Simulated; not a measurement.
# Quasiparticle gap of SbAs (honeycomb monolayer), part 2 of 2

Wanted: the fundamental gap of SbAs (honeycomb monolayer) with a many-body correction, and what it costs.

PBE, then G0W0 on it, plane waves, PAW. Known limits of the many-body steps: not at the basis limit; coarse mesh for a sheet; no spin-orbit coupling.

So far. Step 3 (The PBE band structure): The gap is indirect, with the least direct gap 0.38 eV higher.

## Step 4: G0W0 on the 6×6×1 mesh

Now the one-shot GW correction: screening in the RPA, then the self-energy of the levels asked for. This step takes PAW set soft_1 files.

This step: G0W0 on PBE, plane waves, PAW; PAW set soft_1.

input.yaml reads:

```yaml
crystal:
  lattice:
    - [3.8313664449, 0.0, 0.0]
    - [-1.9156832225, 3.3180606725, 0.0]
    - [0.0, 0.0, 26.2]
  atoms:
    - { symbol: As, position: [0.3333333333, 0.6666666667, 0.5289092242] }
    - { symbol: Sb, position: [0.6666666667, 0.3333333333, 0.4710907758] }
  periodic: [true, true, false]
kpoints:
  mp_grid: { grid: [6, 6, 1] }
hamiltonian:
  xc: pbe
  pseudopotentials: { kind: paw, paw: { folder: soft_1 } }
scf:
  occupations: { method: fixed }
  convergence: { dr2_threshold: 1.0e-10 }
gw:
  n_empty_bands: 396
  ecut_chi: 65.0
  qp_bands: [v2, c2]
  qp_kpoints: band_edges
  screening: { model: contour_deformation }
```

The run is started by

```console
> dft run input.yaml --threads 4 --pin off --max-ram 17510MiB --backend cpu --events-out ev --progress --plain --runs-dir out
```

Numbers of over 12 decimals in the logs are rounded to 6 here.

The log of the run:

```text
[...]
Crystal: 2 atoms, lattice volume = 333.073 Å³
Basis set: ecut = 420 eV, 6519 PW (Γ)
Bands: 19, of which v1, the nominal top of the filled ones, is band 15 counted from 1 (14 counted from 0)
Symmetry: 6 space group operations
[...]
k-points: 7 of 36 (time reversal used)
[...]
SCF iter  12: F=-11340.606527 eV  HF=-11340.606527 eV  |F-HF|=2.18e-11  |Δ(HF+E_count)|=  1.53e-10  Δρ=5.10e-8  dr2=1.10e-11  ethr=1.00e-12  ⟨swp⟩=13.0  Hψ=844  notcnv=0
SCF 1 converged in 12 iterations: F = -11340.606527 eV  dr2 = 1.10e-11
[...]
G₀W₀ screening: q 1/7
[... further progress lines ...]
SCF converged after 12 iterations
Free energy (F): -11340.606527 eV
[...]
Internal energy: -11340.606527 eV  (E = F + TS)
E sigma→0 (E₀):  -11340.606527 eV
Fermi energy:    -5.057924 eV
[...]
--- Band table (eV; the first three rows and the last of 7) ---
  k-point 0: bands = [... 11 lower, -11.8507, -5.7224, -5.0579, -5.0579, -3.2519, -1.7286, -1.7286, -0.6150]
  k-point 1: bands = [... 11 lower, -11.8321, -7.0313, -5.6436, -5.5938, -2.9604, -1.4016 (-1.4015°), -1.2286, -0.1785]
  k-point 2: bands = [... 11 lower, -12.3682, -8.4076, -6.4393, -5.8852, -3.6289, -1.5960, -0.9473, 0.6606]
  k-point 6: bands = [... 11 lower, -13.5409, -9.0105, -7.1591, -6.7952, -3.4075, -1.3629, -0.6556, 2.2658]
  ° read free of the cell's end (the report's vacuum.weakly_bound_levels)
--- G₀W₀: contour deformation, 6 samples at zero and on the imaginary axis and 2 off it, 36 q-points, 396 empty bands' worth ---
  eigenvalues of the whole cell's RPA ε∞ on this k-mesh (on a slab, of 1 + 4πα/V) = 1.1531, 4.0180, 4.0180; static W/v taken at q = 0 is 0.474149
  gw.qp_kpoints: band_edges: 6 of 7 stored k-points solved, in 1 pass; an edge of the gap read off the rows below is read off those points alone
    valence top: of the k-points left out ik 5 came nearest to being solved in a further pass, in band 15 (counted from 1, as in the quasiparticle table): it holds the edge there only if its correction is more favourable than any solved in that band by at least 1.203 eV; those differ by 0.198 eV
    conduction bottom: of the k-points left out ik 5 came nearest to being solved in a further pass, in band 16 (counted from 1, as in the quasiparticle table): it holds the edge there only if its correction is more favourable than any solved in that band by at least 0.797 eV; those differ by 0.198 eV
    ik  band        ε_KS         Σx   Σc(E_QP)       V_xc       Z   E_QP_lin       E_QP  E_QP is
     0    14     -5.0579   -15.6640     0.8284   -14.4369  0.7246    -5.4616    -5.4566  root
     0    15     -5.0579   -15.6640     0.8284   -14.4369  0.7246    -5.4616    -5.4566  root
     0    16     -3.2519    -9.1342    -3.2925   -12.9780  0.7433    -2.6899    -2.7007  root
     0    17     -1.7286    -9.2681    -3.7456   -13.5580  0.7010    -1.1723    -1.1842  root
     1    14     -5.6436   -15.4731     1.0229   -14.0145  0.7194    -6.0860    -6.0792  root
     1    15     -5.5938   -13.5111     1.2502   -11.6647  0.7099    -6.2051    -6.1900  root
     1    16     -2.9604    -8.6892    -3.2656   -12.4339  0.7310    -2.4728    -2.4814  root
     1    17     -1.4016    -8.0124    -3.5364   -12.0351  0.7189    -0.9079    -0.9153  root
     2    14     -6.4393   -15.4785     1.3841   -13.6115  0.7086    -6.9322    -6.9222  root
     2    15     -5.8852   -14.5363     1.2504   -12.7569  0.7068    -6.4262    -6.4142  root
     2    16     -3.6289    -7.9176    -2.9420   -11.2237  0.7370    -3.2605    -3.2648  root
     2    17     -1.5960    -7.0128    -3.6734   -11.0718  0.7118    -1.2047    -1.2104  root
     3    14     -6.7481   -15.5097     1.5301   -13.4807  0.7037    -7.2573    -7.2471  root
     3    15     -6.6039   -14.3191     1.5226   -12.2396  0.6928    -7.1769    -7.1608  root
     3    16     -3.3089    -8.2133    -3.1682   -11.7764  0.7319    -2.9086    -2.9141  root
     3    17     -2.2306    -7.0959    -3.2969   -10.7490  0.7240    -1.8694    -1.8744  root
     4    14     -7.0795   -14.9536     1.5109   -12.9502  0.6990    -7.5845    -7.5720  root
     4    15     -5.5705   -14.3099     1.2038   -12.5603  0.7108    -6.1283    -6.1163  root
     4    16     -2.6141    -8.1484    -3.1785   -11.7468  0.7248    -2.1862    -2.1942  root
     4    17     -1.8808    -8.3948    -3.6375   -12.5248  0.7095    -1.3762    -1.3883  root
     6    14     -7.1591   -15.0947     1.8967   -12.7071  0.6709    -7.6691    -7.6500  root
     6    15     -6.7952   -14.8755     1.6503   -12.6624  0.6923    -7.3727    -7.3580  root
     6    16     -3.4075    -7.3283    -3.0273   -10.7092  0.7309    -3.0497    -3.0539  root
     6    17     -1.3629    -7.3279    -3.7661   -11.5041  0.6899    -0.9481    -0.9528  root
```

Elapsed: 4.9 min, on 4 threads of Arm Neoverse N1, shared host; peak memory 3.8 GiB.

This step gave:

| Item | Value |
| --- | --- |
| bands summed | 411 |
| plane waves in the screening matrix | 425 |
| q-points in the mesh | 36 |
| G0W0 gap on the mesh | 2.192 eV |
| k of the valence top | 0, 0, 0 |
| k of the conduction bottom | 0, 0.3333, 0 |
| starting gap on the mesh | 1.429 eV |
| Z at the valence top | 0.7246 |
| Z at the conduction bottom | 0.7370 |
| least direct G0W0 gap on the computed points | 2.756 eV |

The gap on the mesh goes from 1.43 eV to 2.19 eV, a correction of +0.76 eV. Between the two edge states, bare exchange in place of the xc potential would open the gap by 4.53 eV, and correlation takes back 3.77 eV.

Limits: finite bands, cutoff and mesh; coarse mesh for a sheet; no spin-orbit coupling. v1 is the top filled band, c1 the lowest empty one. The levels before and after the correction (eV, zero at the valence-band top of each column):

```csv
,conduction bottom,valence top
Kohn-Sham,1.43,0.00
G0W0,2.19,0.00
```

```csv
,level,occupation,energy (eV)
Kohn-Sham,Γ v2-v1,2,0.000
Kohn-Sham,Γ c1,0,1.806
Kohn-Sham,Γ c2,0,3.329
Kohn-Sham,(0 0.333 0) v2,2,-1.381
Kohn-Sham,(0 0.333 0) v1,2,-0.827
Kohn-Sham,(0 0.333 0) c1,0,1.429
Kohn-Sham,(0 0.333 0) c2,0,3.462
G0W0,Γ v2-v1,2,0.000
G0W0,Γ c1,0,2.756
G0W0,Γ c2,0,4.272
G0W0,(0 0.333 0) v2,2,-1.466
G0W0,(0 0.333 0) v1,2,-0.958
G0W0,(0 0.333 0) c1,0,2.192
G0W0,(0 0.333 0) c2,0,4.246
```

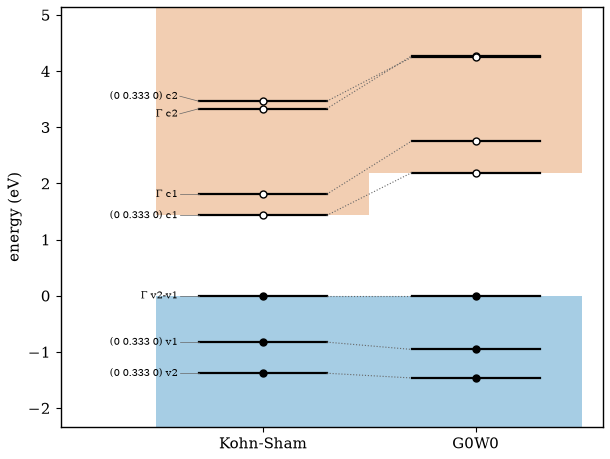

Levels before and after the correction. Shaded: valence and conduction bands. Filled marks are occupied levels, open marks empty ones.

How the two edges are built up, in eV (the quasiparticle level is the starting level plus Σx plus Σc less Vxc):

```csv
run,edge,start,Σx,Σc,Vxc,Z,QP
G0W0,valence top,-5.06,-15.66,0.83,-14.44,0.72,-5.46
G0W0,conduction bottom,-3.63,-7.92,-2.94,-11.22,0.74,-3.26
```

## Step 5: What spin-orbit coupling does to the gap

The many-body steps leave out spin-orbit coupling, so its effect is taken from a two-component run, with twice the bands.

This step: DFT, PBE with spin-orbit coupling, plane waves, PAW; PAW set soft_1.

input.yaml reads:

```yaml
crystal:
  lattice:
    - [3.8313664449, 0.0, 0.0]
    - [-1.9156832225, 3.3180606725, 0.0]
    - [0.0, 0.0, 26.2]
  atoms:
    - { symbol: As, position: [0.3333333333, 0.6666666667, 0.5289092242] }
    - { symbol: Sb, position: [0.6666666667, 0.3333333333, 0.4710907758] }
  periodic: [true, true, false]
kpoints:
  mp_grid: { grid: [6, 6, 1] }
  band_path:
    path:
      - [0.0, 0.0, 0.0]
      - [0.5, 0.0, 0.0]
      - [0.3333333333, 0.3333333333, 0.0]
      - [0.0, 0.3333333333, 0.0]
    npoints: 1
hamiltonian:
  xc: pbe
  pseudopotentials: { kind: paw_fr, paw: { folder: soft_1 } }
scf:
  occupations: { method: fixed }
  n_extra_bands: 8
magnetization:
  noncollinear: true
  spin_orbit: true
output:
  eigenvalues: true
  forces: true
  stress: true
  write_density: true
  write_potential: true
  elf: true
  volumetric_format: npy
```

The log of the run:

```text
[...]
non-collinear run that drives no moment, with spin-orbit: no starting moment large enough to seed its density (crystal.atoms[].spin), no starting occupations that ask for one, no magnetisation constraint and no magnetic field, so the semilocal B_xc is pinned to zero
Crystal: 2 atoms, lattice volume = 333.073 Å³
Basis set: ecut = 420 eV, 6519 PW (Γ), exchange–correlation on 54×54×360 points (8 copies of the dense FFT grid, shifted against one another)
Bands: 38, of which v1, the nominal top of the filled ones, is band 30 counted from 1 (29 counted from 0)
Symmetry: 6 space group operations + 6 with time reversal
[...]
k-points: 7 of 36 (time reversal used)
Projection manifold: j_resolved (fully-relativistic pseudo-atomic orbitals)
[...]
SCF iter   9: F=-11343.141381 eV  HF=-11343.141381 eV  |F-HF|=2.27e-9  |Δ(HF+E_count)|=   2.87e-8  Δρ=1.70e-6  dr2=5.55e-9  dr2_m=0.00e0 (ungated)  ethr=3.33e-10  |M|=0.00e0 ∫|m|=0.00e0 μB  |m|>n=0.0e0 m-floor=0.0e0 τ_xc=0.0e0  ⟨swp⟩=34.3  Hψ=3322  notcnv=0
SCF 1 converged in 9 iterations: F = -11343.141381 eV  dr2 = 5.55e-9
[...]
SCF converged after 9 iterations
Magnetization: |M| = 0.0000 μB,  M = (+0.0000, +0.0000, +0.0000) μB
Absolute magnetization: 0.0000 μB (∫|m|)
  site 0: m = (+0.0000, +0.0000, +0.0000) μB, |m| = 0.0000 μB  (R = 1.11 Å)
  site 1: m = (+0.0000, +0.0000, +0.0000) μB, |m| = 0.0000 μB  (R = 1.11 Å)
Free energy (F): -11343.141381 eV
[...]
Internal energy: -11343.141381 eV  (E = F + TS)
E sigma→0 (E₀):  -11343.141381 eV
Fermi energy:    -4.885399 eV
[...]
--- Forces (eV/Å), atoms counted from 1 ---
  atom   1  As     0.00000000     0.00000000     0.03471104
  atom   2  Sb     0.00000000    -0.00000000    -0.03471277
  max |Σ_I F_I| component: 1.73e-6 eV/Å
--- 2D stress c σ (N/m, compression-positive) ---
        0.614796      -0.000000       0.000000
       -0.000000       0.614796       0.000000
        0.000000       0.000000       0.000000
  P = ½ c Tr σ = 0.6148 N/m
--- Band table (eV; the first three rows and the last of 7) ---
  k-point 0: bands = [... 26 lower, -5.1593, -5.1593, -4.8854, -4.8854, -3.2773, -3.2773, -1.9394 (-1.9394°), -1.9394 (-1.9394°), ... 4 higher]
  k-point 1: bands = [... 26 lower, -5.7923, -5.7326, -5.4755, -5.4702, -2.9939, -2.9644, -1.5132 (-1.5132°), -1.3630 (-1.3630°), ... 4 higher]
  k-point 2: bands = [... 26 lower, -6.4992, -6.4649, -5.8837, -5.8203, -3.6601, -3.5964, -1.6446, -1.5650, ... 4 higher]
  k-point 6: bands = [... 26 lower, -7.2653, -7.0794, -6.8193, -6.7553, -3.4448, -3.3676, -1.4467, -1.2788, ... 4 higher]
  ° read free of the cell's end (the report's vacuum.weakly_bound_levels)
```

The job ended after 20 s (4 threads; peak memory 1.3 GiB; 75 s of CPU time).

This step gave:

```
gap                             : 1.225 eV
valence top at                  : Γ
conduction bottom at            : k = (0.000, 0.333, 0.000)
least direct gap                : 1.608 eV
cell height                     : 26.20 Å
thickness between outer atoms   : 1.515 Å
ionisation potential (top face) : 5.055 eV
electron affinity (top face)    : 3.830 eV
```

The gap stands −0.20 eV against PBE.

With spin-orbit coupling the PBE gap goes from 1.429 eV to 1.225 eV, a change of −0.204 eV, read at the same corners and edge points and on the mesh. Added to the G0W0 gap, 2.192 eV, it gives 1.988 eV.

## Step 6: Results

```
PBE gap                    : 1.43 eV, indirect
G0W0 gap on the mesh       : 2.19 eV, from k = Γ to k = (0.000, 0.333, 0.000)
with the spin-orbit change : 1.99 eV
GW settings                : 6×6×1 mesh, 396 empty bands, screening to 65 eV, PAW set soft_1 files
known limits               : not at the basis limit; coarse mesh for a sheet
```

**Reading.** The correction moves the gap on the mesh from 1.43 eV to 2.19 eV (+0.76 eV): the valence edge shifts by −0.40 eV and the conduction edge by +0.36 eV on the run's own scale; in a sheet such absolute shifts are far from their band limit. Z is 0.72 and 0.74 at the edges, as usual for well-defined quasiparticles. The GW step took 4.9 min, about 48 times the 6.1 s of the PBE step. The run is at finite bands, cutoff and mesh; with a second rung (178 bands and 36 eV gave 2.02 eV, 411 bands and 65 eV 2.19 eV), a line in one over the bands estimates the limit at 2.32 eV on this mesh. The mesh in the plane is coarse for a sheet; gap and any exciton binding can still move on denser ones.

[Paths, hosts, dates, memory and timing lines, banners, echoed tables and standing remarks are left out of the program output.]

[Logs are printed without paths, hosts, clocks, repeated set-up lines and the standing remarks that a program may print on its own settings, such as how far it seeks lower states.]

[Runs of the session that timed out or met a known fault of the program may be left out.]

[Cells called generated may have been cut or substituted from an entry of the Crystallography Open Database or the Materials Project.]

[Hosts, paths, dates, database ids (printed as entryN), source tags and the programs' standing remarks are cut or masked in the printed files.]
